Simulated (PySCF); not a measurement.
C$_{12}$H$_{22}$O$_{3}$Ti (Ti(C5H4Me)(OEt)3)

```xyz
38

Ti    0.0098    0.1358    0.1997
C    -0.3618   -0.5307    2.5366
C    -1.7297   -0.8304    3.0444
C     0.5494   -1.4429    1.9590
C     1.7221   -0.7370    1.5795
C     1.5397    0.6207    1.9273
C     0.2493    0.7519    2.4944
H    -2.4750   -0.2941    2.4358
H    -1.8397   -0.5166    4.0937
H    -1.9480   -1.9057    2.9846
H     0.3683   -2.5068    1.8130
H     2.6020   -1.1625    1.0984
H     2.2419    1.4305    1.7384
H    -0.2155    1.6833    2.8171
O     0.5177    1.6550   -0.6201
C     1.2625    2.0132   -1.7376
C     2.7402    2.1316   -1.4188
H     1.1117    1.2658   -2.5421
H     0.8834    2.9796   -2.1206
H     3.3111    2.4456   -2.3066
H     2.9069    2.8720   -0.6214
H     3.1401    1.1638   -1.0776
O    -1.8057    0.2761    0.2743
C    -2.5891    0.6204   -0.8334
C    -2.8958    2.1049   -0.8449
H    -2.0823    0.3346   -1.7774
H    -3.5274    0.0351   -0.7925
H    -3.5186    2.3743   -1.7122
H    -3.4312    2.3937    0.0724
H    -1.9576    2.6780   -0.8904
O     0.3021   -1.0322   -1.1030
C     0.4845   -2.1588   -1.8895
C     0.8087   -3.3955   -1.0761
H    -0.4338   -2.3327   -2.4817
H     1.2959   -1.9622   -2.6154
H     0.9736   -4.2599   -1.7375
H     1.7193   -3.2439   -0.4771
H    -0.0182   -3.6388   -0.3920
```

Geometry: PBE0-D3(BJ)/def2-SVP.

Method: PBE0/pcSseg-1 Ti:pcSseg-2, SCF density, gas phase, non-relativistic (PySCF).

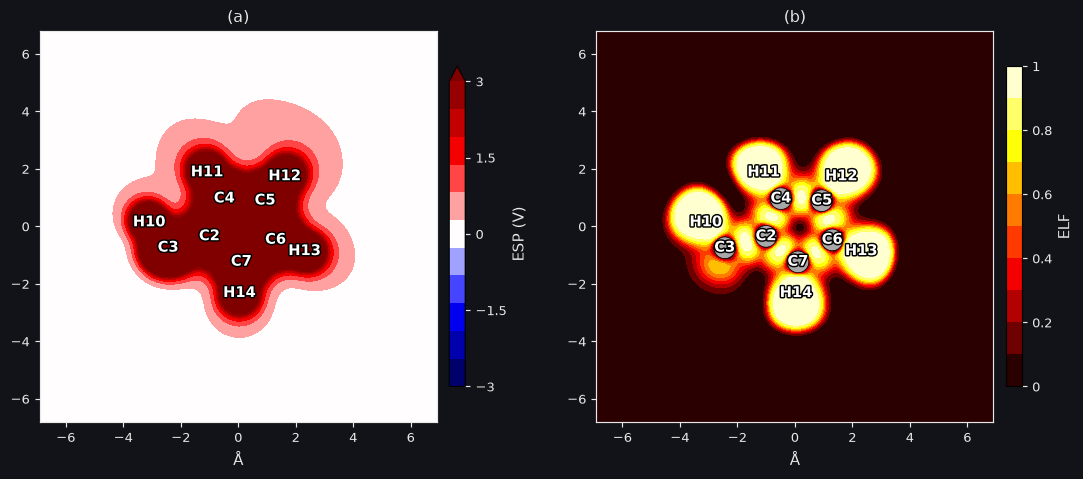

Figure 1. (a) electrostatic potential; (b) electron localisation function on the plane of atoms C3, C2 and C7. Grey discs cover the atomic cores in the ELF map.

What does the map show?

- The plane passes through C and H nuclei.
- C–C (1.41 Å): the ELF peaks at about 0.95 between the atoms (localised, covalent bonding).
- C–H (1.09 Å): the ELF climbs to about 1 towards the hydrogen, as it does in any bond to H (a covalent bond by its length).
- C–C (1.49 Å): the ELF peaks at about 0.95 between the atoms; a covalent bond.
- The potential has no marked negative region in this plane.

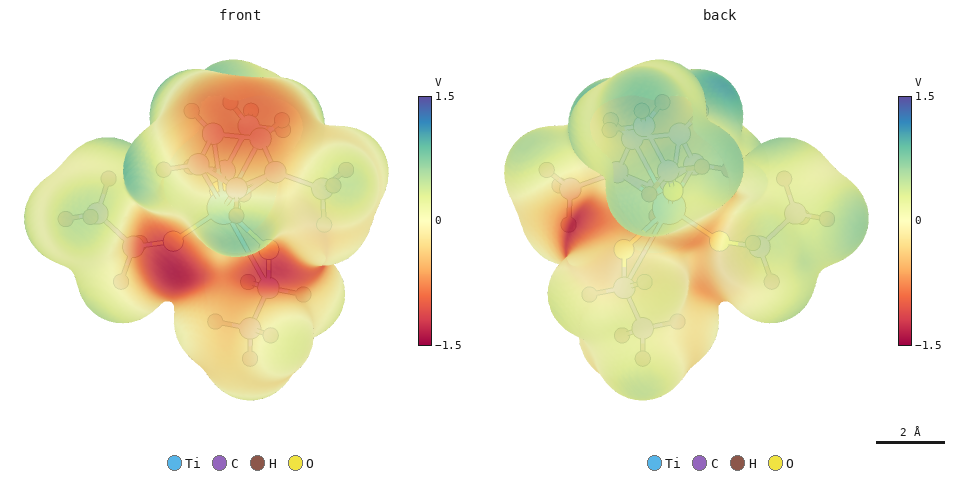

Figure 2. The molecular electrostatic potential painted on the density surface at 0.002 e/bohr³, seen from the front and from behind; the colour scale runs from red (negative) to blue (positive).

Which sites attract a positive test charge, and which a negative one?

A positive charge is drawn to the negative regions and a negative charge to the positive ones. The most negative region (about −1.3 V) lies over O15 and O23, the most positive (about +0.9 V) over H11 and H12.

Timing: the PBE0/pcSseg-1 Ti:pcSseg-2 NMR shielding run behind this (38 atoms in its input) took 3.1 min of wall time on 2 threads of Intel Xeon 6975P-C, with a peak memory of 4.2 GiB. The host was shared, so the time is rough.
